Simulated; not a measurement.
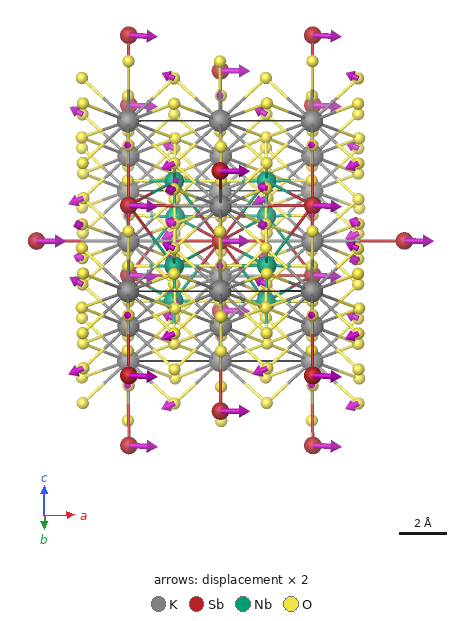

A relaxation of a defect cell of composition K6Sb2Nb8O24. The starting structure is drawn; purple arrows show the displacements, 2 times their true length.

The picture is a ball-and-stick view of the cell of the calculation (origin shifted), seen from a free direction.

The calculation used DFT, PBEsol, PAW, plane waves.

Input
```yaml
crystal:
  lattice:
    - [7.972960, 0.000000, 0.000000]
    - [0.000000, 7.972960, 0.000000]
    - [0.000000, 0.000000, 7.972960]
  atoms:
    - { symbol: K, position: [0.001851, 0.002257, 0.002891] }
    - { symbol: K, position: [0.998911, 0.503817, 0.002821] }
    - { symbol: K, position: [0.000869, 0.502739, 0.499751] }
    - { symbol: K, position: [0.499665, 0.003629, 0.002144] }
    - { symbol: K, position: [0.499610, 0.000328, 0.498880] }
    - { symbol: K, position: [0.498212, 0.500193, 0.999875] }
    - { symbol: Sb, position: [0.000148, 0.001436, 0.500759], spin: 1 }
    - { symbol: Sb, position: [0.502129, 0.499770, 0.503648], spin: 1 }
    - { symbol: Nb, position: [0.248191, 0.250430, 0.246580] }
    - { symbol: Nb, position: [0.250909, 0.251696, 0.750555] }
    - { symbol: Nb, position: [0.252150, 0.749852, 0.252257] }
    - { symbol: Nb, position: [0.250799, 0.746665, 0.749296] }
    - { symbol: Nb, position: [0.745699, 0.245118, 0.249640] }
    - { symbol: Nb, position: [0.754112, 0.248816, 0.744862] }
    - { symbol: Nb, position: [0.748961, 0.750701, 0.249375] }
    - { symbol: Nb, position: [0.748818, 0.752171, 0.749775] }
    - { symbol: O, position: [0.252847, 0.250593, 0.001001] }
    - { symbol: O, position: [0.249545, 0.244409, 0.499830] }
    - { symbol: O, position: [0.246395, 0.745598, 0.004336] }
    - { symbol: O, position: [0.247218, 0.755651, 0.497958] }
    - { symbol: O, position: [0.748640, 0.251064, 0.999222] }
    - { symbol: O, position: [0.748948, 0.250669, 0.497038] }
    - { symbol: O, position: [0.753632, 0.751312, 0.001027] }
    - { symbol: O, position: [0.751626, 0.748945, 0.497163] }
    - { symbol: O, position: [0.997291, 0.252506, 0.248531] }
    - { symbol: O, position: [0.002794, 0.251801, 0.747140] }
    - { symbol: O, position: [0.002709, 0.749541, 0.251460] }
    - { symbol: O, position: [0.003764, 0.746448, 0.748290] }
    - { symbol: O, position: [0.500617, 0.247077, 0.247581] }
    - { symbol: O, position: [0.501050, 0.248216, 0.753509] }
    - { symbol: O, position: [0.498069, 0.749917, 0.249636] }
    - { symbol: O, position: [0.496430, 0.748105, 0.751747] }
    - { symbol: O, position: [0.249925, 0.999956, 0.244391] }
    - { symbol: O, position: [0.254603, 0.996918, 0.750878] }
    - { symbol: O, position: [0.247010, 0.500566, 0.253008] }
    - { symbol: O, position: [0.251227, 0.496699, 0.751465] }
    - { symbol: O, position: [0.748757, 0.001577, 0.245896] }
    - { symbol: O, position: [0.750192, 0.000934, 0.745718] }
    - { symbol: O, position: [0.748385, 0.499782, 0.249692] }
    - { symbol: O, position: [0.749596, 0.500773, 0.750951] }
  symmetry: { detect: false }
kpoints:
  mp_grid: { grid: [1, 1, 1], shift: [0.25, 0.25, 0.25] }
hamiltonian:
  xc: pbesol
magnetization:
  spin_polarized: true
scf:
  occupations: { method: fermi_dirac, width: 0.01 }
relax:
  f_tol: 0.03
  max_steps: 80
  escape_saddle: false
  adjacent_minimum: "off"
output:
  forces: true
  eigenvalues: true
  populations: true
```

Command:
```bash
dft run in.yaml --threads 8 --pin off --max-ram 118750MiB --runs-dir r --events-out ev --progress --plain --backend cuda --devices 0, --max-vram 170GiB
```

Question: Which element moves most?

Answer: Antimony: up to 0.65 Å, against 0.36 Å for oxygen.

Question: What did the optimiser do to the structure, and how much energy did it gain?

Answer: The largest move is that of Sb7, 0.65 Å along +a. By element the largest moves are Sb 0.65 Å, O 0.36 Å, Nb 0.14 Å, K 0.12 Å. The cell stays as it was. Near-neighbour distances that change, for instance: Sb7–O33 2.854 → 2.143 Å, Sb7–O34 2.845 → 2.137 Å, Sb8–O24 2.812 → 2.122 Å, Sb8–O39 2.820 → 2.142 Å. Bond angles that change, for instance: Nb13–O39–Nb15 179.5° → 156.8°, Nb10–O34–Nb12 178.2° → 156.4°, Nb9–O33–Nb11 177.7° → 156.8°. The energy falls by 3.062 eV per cell of the calculation in 15 geometry steps. The largest force component goes from 1.6 to 0.024 eV/Å. The program noted that the starting moments weren't kept. The run took 20 s on 1 × NVIDIA GB200 with 8 threads of Arm Neoverse-V2, peak memory 1.9 GiB.

Limits of the set-up: the periodic images lie only 8.0 Å apart, so the values are limited by the cell's size.
